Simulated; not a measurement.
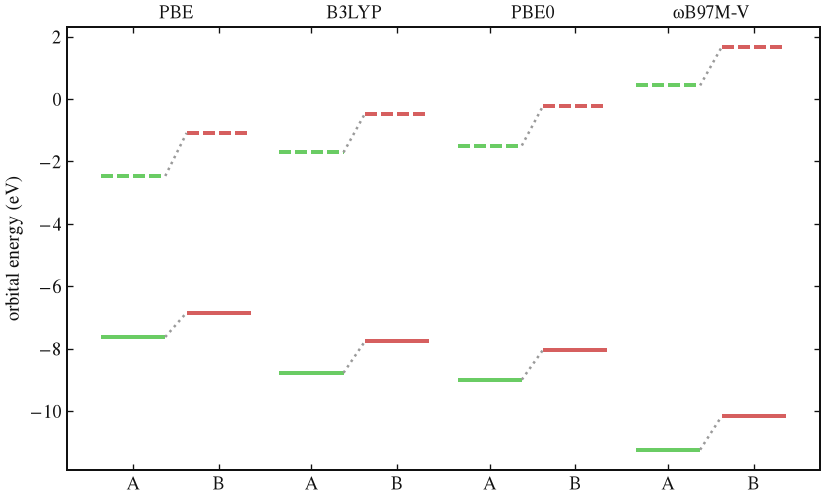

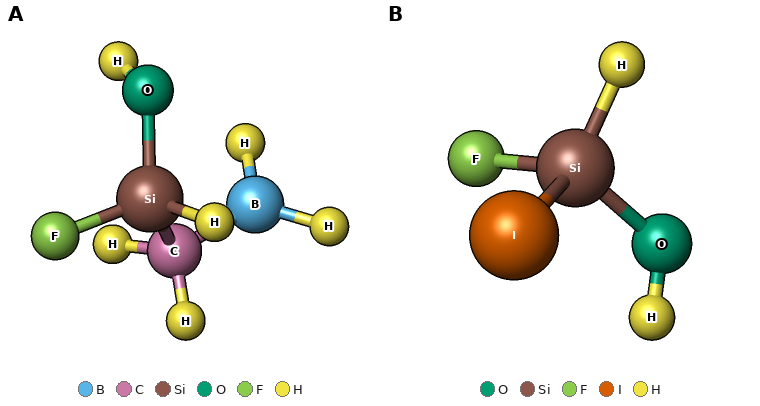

One change: A, CH₆BFOSi (SMILES BC[Si@@H](O)F), becomes B, SiH₂OIF (SMILES O[Si@@H](F)I). CH₄B (bound through C) on Si is replaced by I. HOMO (solid) and LUMO (dashed) computed in def2-TZVPP at PBE0-D4/def2-TZVP geometries, both minima by their frequencies, gas phase. Empty levels above zero depend strongly on the basis.

> What does the change do to HOMO and LUMO?

PBE: the HOMO rises by 0.78 eV, the LUMO rises by 1.38 eV, and the separation goes from 5.16 to 5.75 eV. B3LYP: the HOMO rises by 1.01 eV, the LUMO rises by 1.24 eV, and the separation goes from 7.06 to 7.30 eV. PBE0: the HOMO rises by 0.97 eV, the LUMO rises by 1.28 eV, and the separation goes from 7.50 to 7.82 eV. ωB97M-V: the HOMO rises by 1.07 eV, the LUMO rises by 1.22 eV, and the separation goes from 11.68 to 11.83 eV.

> Do the functionals agree on the effect?

They agree on the direction for both levels; the HOMO shift lies between 0.78 and 1.07 eV and the LUMO shift between 1.22 and 1.38 eV, while the separations themselves differ by up to 6.5 eV between functionals.

Known limits of this run: core potentials past krypton; spin-orbit coupling is left out, and with I it can shift these values; one conformer of each flexible molecule.
